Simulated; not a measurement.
## Geometry relaxation, with input and output: BSiH$_{3}$OF$_{2}$ (charge +1) (part 1 of 2)

System: BSiH$_{3}$OF$_{2}$, charge +1, multiplicity 2.
Method: HF/STO-3G, UHF.

The geometry was optimised with HF/STO-3G. Figures and captions count atoms from 1; the log counts them from 0 in places.

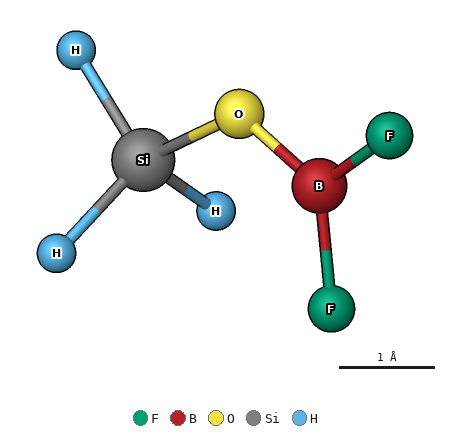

Fig. 1: The structure as given in the input (ball-and-stick view, seen at a tilt). Bond lengths as drawn: B–F 1.31 to 1.32 Å, B–O 1.33 Å, H–Si 1.42 Å and O–Si 1.67 Å.

**Results in brief**

- outcome: converged
- total energy: −581.619907 hartree
- basis functions: 32
- largest force: 0.003 eV/Å
- ⟨S²⟩: 0.756
- SCF solution under orbital rotations: stable
- hardware: 1 thread of AMD EPYC (Zen 5), 16 GiB of memory available, shared host
- wall time: 7.5 s
- peak memory: 0.14 GiB

**The input**
```yaml
crystal:
  periodic: [false, false, false]
  atoms:
    - {symbol: F, position_ang: [1.591621, -1.951127, 1.097989]}
    - {symbol: B, position_ang: [0.584224, -1.224430, 0.667721]}
    - {symbol: F, position_ang: [-0.640431, -1.683114, 0.862750]}
    - {symbol: O, position_ang: [0.805747, -0.064044, 0.056029]}
    - {symbol: Si, position_ang: [-0.333187, 0.991205, -0.555217]}
    - {symbol: H, position_ang: [-1.188530, 1.441526, 0.489957]}
    - {symbol: H, position_ang: [0.377144, 2.088880, -1.113395]}
    - {symbol: H, position_ang: [-1.104488, 0.343904, -1.561635]}
basis:
  gaussian:
    orbitals: STO-3G
total_charge: 1
magnetization:
  spin_polarized: true
  initial_magnetization: 1
hamiltonian:
  xc: hf
relax: {}
```

Run as:
```bash
dft run in.yaml --threads 1 --pin off --max-ram 3480MiB --events-out events.jsonl --progress --plain --runs-dir runs
```

**The program's output**
```
The last accepted step is kept in runs//last_step.txt (removed where the run ends without a failure and the disk answers)
Functional definition: HF
  name "HF"
  exchange = exact_x
  correlation = 0
461 factors; integrals over basis functions are off by at most 1.6e-5 eV
mean field evaluation 1: about -15817.3121 eV, gradient 2.5e1 eV
mean field evaluation 2: about -15817.3841 eV, gradient 2.5e1 eV
mean field evaluation 4: about -15823.5935 eV, gradient 4.3e0 eV
mean field evaluation 8: about -15825.0832 eV, gradient 1.2e0 eV
mean field evaluation 16: about -15825.1010 eV, gradient 1.2e-5 eV
mean field evaluation 32: about -15824.9241 eV, gradient 4.3e-2 eV
mean field evaluation 64: about -15824.9161 eV, gradient 5.0e-1 eV
mean field evaluation 96: about -15819.7062 eV, gradient 1.1e1 eV
mean field -15825.10103085 eV, -581.5617362452 hartree, gradient 5.1e-6 eV, S^2 0.759870; 2 other end points of the search recorded, 0 dependent functions left out
the calculation of the forces begins
reference -15825.10103085 eV, -581.5617362452 hartree; 24, 23 occupied and 8, 9 virtual orbitals, 461 factors
relax step   1: F+E_penalty+E_count = -15825.10103085 eV  Δ(F+E_penalty+E_count) = +0.000e0 eV  max|allowed force component| = 9.886e0 eV/Å  Δτ_max = 0.0000 Å  (188 SCF iters, accepted)
these checks for a lower state are left out or cut short: starts, cluster_reference, orbital_swaps, neighbouring_geometries, increment
461 factors; integrals over basis functions are off by at most 1.4e-5 eV
mean field -15826.18724901 eV, -581.6016540260 hartree, gradient 9.0e-6 eV, S^2 0.756468; 0 other end points of the search recorded, 0 dependent functions left out
[... from here on the field's lines of each further geometry are left out, up to the last ...]
relax step   2: F+E_penalty+E_count = -15826.18724901 eV  Δ(F+E_penalty+E_count) = -1.086e0 eV  max|allowed force component| = 3.891e0 eV/Å  Δτ_max = 0.1312 Å  (45 SCF iters, accepted)
relax step   3: F+E_penalty+E_count = -15826.35141980 eV  Δ(F+E_penalty+E_count) = -1.642e-1 eV  max|allowed force component| = 1.789e0 eV/Å  Δτ_max = 0.1607 Å  (48 SCF iters, accepted)
relax step   4: F+E_penalty+E_count = -15826.46277426 eV  Δ(F+E_penalty+E_count) = -1.114e-1 eV  max|allowed force component| = 6.459e-1 eV/Å  Δτ_max = 0.1949 Å  (45 SCF iters, accepted)
relax step   5: F+E_penalty+E_count = -15826.45863602 eV  Δ(F+E_penalty+E_count) = +4.138e-3 eV  max|allowed force component| = 1.341e0 eV/Å  Δτ_max = 0.1227 Å  (49 SCF iters, rejected (line search))
relax step   6: F+E_penalty+E_count = -15826.46652732 eV  Δ(F+E_penalty+E_count) = -3.753e-3 eV  max|allowed force component| = 5.928e-1 eV/Å  Δτ_max = 0.0599 Å  (40 SCF iters, accepted)
relax step   7: F+E_penalty+E_count = -15826.49160302 eV  Δ(F+E_penalty+E_count) = -2.508e-2 eV  max|allowed force component| = 6.419e-1 eV/Å  Δτ_max = 0.1000 Å  (49 SCF iters, accepted)
relax step   8: F+E_penalty+E_count = -15826.52238434 eV  Δ(F+E_penalty+E_count) = -3.078e-2 eV  max|allowed force component| = 1.671e0 eV/Å  Δτ_max = 0.1467 Å  (54 SCF iters, accepted)
relax step   9: F+E_penalty+E_count = -15826.59952336 eV  Δ(F+E_penalty+E_count) = -7.714e-2 eV  max|allowed force component| = 5.020e-1 eV/Å  Δτ_max = 0.2000 Å  (54 SCF iters, accepted)
relax step  10: F+E_penalty+E_count = -15826.64566317 eV  Δ(F+E_penalty+E_count) = -4.614e-2 eV  max|allowed force component| = 2.892e-1 eV/Å  Δτ_max = 0.1998 Å  (43 SCF iters, accepted)
relax step  11: F+E_penalty+E_count = -15826.67319984 eV  Δ(F+E_penalty+E_count) = -2.754e-2 eV  max|allowed force component| = 2.851e-1 eV/Å  Δτ_max = 0.1711 Å  (43 SCF iters, accepted)
relax step  12: F+E_penalty+E_count = -15826.65414013 eV  Δ(F+E_penalty+E_count) = +1.906e-2 eV  max|allowed force component| = 9.237e-1 eV/Å  Δτ_max = 0.1399 Å  (46 SCF iters, rejected (line search))
relax step  13: F+E_penalty+E_count = -15826.68151482 eV  Δ(F+E_penalty+E_count) = -8.315e-3 eV  max|allowed force component| = 1.091e-1 eV/Å  Δτ_max = 0.0700 Å  (40 SCF iters, accepted)
relax step  14: F+E_penalty+E_count = -15826.67542105 eV  Δ(F+E_penalty+E_count) = +6.094e-3 eV  max|allowed force component| = 4.342e-1 eV/Å  Δτ_max = 0.0648 Å  (44 SCF iters, rejected (line search))
relax step  15: F+E_penalty+E_count = -15826.68319358 eV  Δ(F+E_penalty+E_count) = -1.679e-3 eV  max|allowed force component| = 3.954e-2 eV/Å  Δτ_max = 0.0323 Å  (41 SCF iters, accepted)
relax step  16: F+E_penalty+E_count = -15826.68386951 eV  Δ(F+E_penalty+E_count) = -6.759e-4 eV  max|allowed force component| = 5.172e-3 eV/Å  Δτ_max = 0.0322 Å  (42 SCF iters, accepted)
relax step  17: F+E_penalty+E_count = -15826.68390030 eV  Δ(F+E_penalty+E_count) = -3.079e-5 eV  max|allowed force component| = 2.225e-2 eV/Å  Δτ_max = 0.0129 Å  (41 SCF iters, accepted)
the calculation of the forces begins
reference -15826.68392930 eV, -581.6199066902 hartree; 24, 23 occupied and 8, 9 virtual orbitals, 461 factors
relax step  18: F+E_penalty+E_count = -15826.68392930 eV  Δ(F+E_penalty+E_count) = -2.900e-5 eV  max|allowed force component| = 1.598e-3 eV/Å  Δτ_max = 0.0038 Å  (38 SCF iters, accepted)
461 factors; integrals over basis functions are off by at most 1.5e-5 eV
mean field evaluation 256: about -15826.3373 eV, gradient 1.4e0 eV
mean field evaluation 288: about -15825.3473 eV, gradient 6.9e0 eV
```

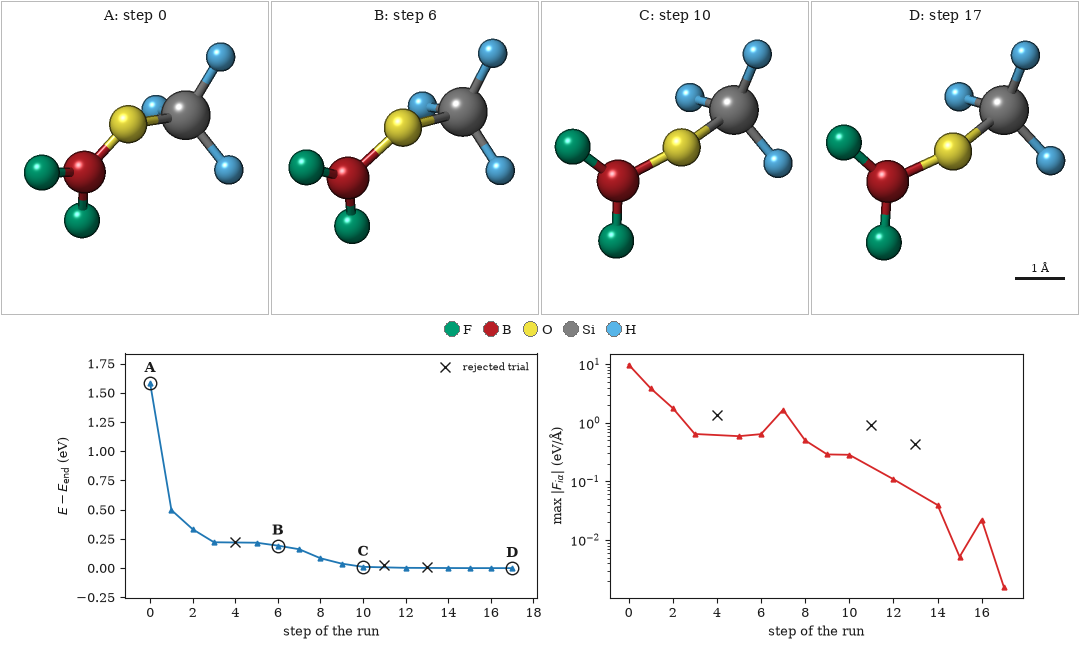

Fig. 2: Frames of the relaxation (ball-and-stick view, seen at an oblique angle) above the curves, on which the letters mark them (the first geometry is step 0 here and step 1 in the log).

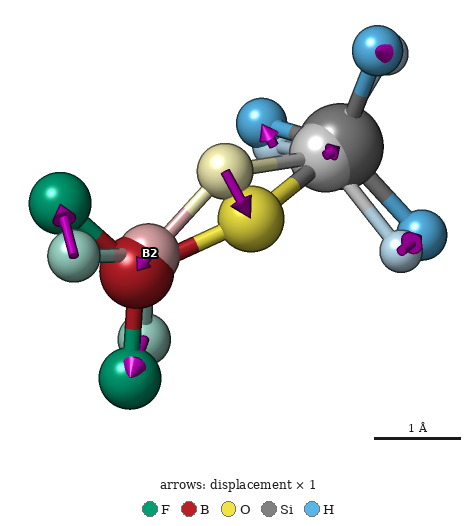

Fig. 3: Start (faint) and end (solid) with the displacements as pink arrows, at true length (ball-and-stick view, seen at an oblique angle). The two geometries are laid on each other by the best rigid fit. The largest moves after the best rigid fit, 0.80 Å, are those of F1 and F3. Largest moves by element: F 0.80 Å, O 0.64 Å, H 0.50 Å, Si 0.24 Å, B 0.24 Å. Distances before and after: B2–O4 1.330 → 1.485 Å, O4–Si5 1.669 → 1.816 Å, B2–F3 1.322 → 1.282 Å, F1–B2 1.315 → 1.282 Å. Among the angles that change: B2–O4–Si5 127.3° → 143.9°, F1–B2–F3 118.0° → 129.8°, O4–Si5–H8 110.0° → 99.3°. After 17 geometry steps the energy has fallen by 1.583 eV. Largest force component: 9.9 eV/Å at the start, 0.0016 eV/Å at the end. The line search rejected the trial steps at points 4, 11, 13 (counted from 0) and went back. (Atoms are counted from 1 in the order of the input.)

```
mean field -15826.68392930 eV, -581.6199066902 hartree, gradient 1.7e-5 eV, S^2 0.755540; 3 other end points of the search recorded, 0 dependent functions left out
the calculation of the forces begins
reference -15826.68392930 eV, -581.6199066902 hartree; 24, 23 occupied and 8, 9 virtual orbitals, 461 factors
Total energy: -15826.68392930 eV, -581.6199066902 hartree
Atom 0 at     1.543114    -1.293073     1.526605 Å, force     0.000372     0.000291     0.000943 eV/Å
Atom 1 at     0.549305    -1.454759     0.732807 Å, force    -0.001585    -0.001600    -0.001107 eV/Å
Atom 2 at    -0.316808    -2.398965     0.683226 Å, force     0.000774     0.000993     0.000078 eV/Å
Atom 3 at     0.381542    -0.391862    -0.290633 Å, force    -0.000141     0.000834    -0.000037 eV/Å
Atom 4 at    -0.426164     1.197731    -0.635812 Å, force    -0.000120    -0.000268     0.000114 eV/Å
Atom 5 at    -0.942391     1.565522     0.639544 Å, force     0.000525    -0.000392    -0.000642 eV/Å
Atom 6 at     0.685281     1.952183    -1.110522 Å, force    -0.000668     0.000085    -0.000333 eV/Å
Atom 7 at    -1.381778     0.766022    -1.601015 Å, force     0.000842     0.000057     0.000984 eV/Å
Dipole moment:    -0.219380     0.621973    -0.341711 e Å
```

**Trajectory as extended XYZ (Å, eV, eV/Å), 18 frames, from step=1 to step=18**
```
8
Properties=species:S:1:pos:R:3:forces:R:3 step=1 energy=-15825.10103
F     1.5916   -1.9511    1.0980   -0.9912   1.4354  -0.8088
B     0.5842   -1.2244    0.6677   -0.9113  -9.8859   5.2520
F    -0.6404   -1.6831    0.8628    1.3470   1.2999  -0.6403
O     0.8057   -0.0640    0.0560    2.8157   4.0137  -2.0324
Si   -0.3332    0.9912   -0.5552   -3.3366   4.6366  -2.6168
H    -1.1885    1.4415    0.4900    0.2977  -0.5130   0.6351
H     0.3771    2.0889   -1.1134    0.4589  -0.1840   0.1172
H    -1.1045    0.3439   -1.5616    0.3198  -0.8027   0.0939
8
Properties=species:S:1:pos:R:3:forces:R:3 step=2 energy=-15826.18725
F     1.5926   -1.9507    1.0978   -0.1774   0.8135  -0.4420
B     0.5653   -1.2790    0.6962   -0.3093  -3.8910   2.0683
F    -0.6416   -1.7188    0.8817    0.3897   0.7900  -0.4064
O     0.7637   -0.0235    0.0326    1.5309   0.6184  -0.2686
Si   -0.3809    1.0981   -0.6144   -2.0713   1.5948  -0.9377
H    -1.1638    1.4040    0.5580    0.3592  -0.0810  -0.3426
H     0.4336    2.1453   -1.1413   -0.0557  -0.0965   0.0494
H    -1.0768    0.2674   -1.5664    0.3339   0.2518   0.2797
8
Properties=species:S:1:pos:R:3:forces:R:3 step=3 energy=-15826.35142
F     1.5898   -1.9898    1.1274   -0.0235  -0.3039   0.1648
B     0.5800   -1.3275    0.7218    0.3377  -0.6052   0.3542
F    -0.6694   -1.5815    0.8028   -0.4144  -0.3865   0.1825
O     0.8934   -0.0483    0.0432   -0.8660   1.7889  -1.0050
Si   -0.4392    1.1111   -0.6230    1.0590  -0.8379   0.4916
H    -1.1523    1.3827    0.5590   -0.2549   0.0927   0.4816
H     0.3606    2.1368   -1.1394    0.3863   0.6099  -0.3087
H    -1.0708    0.2593   -1.5476   -0.2242  -0.3580  -0.3610
```
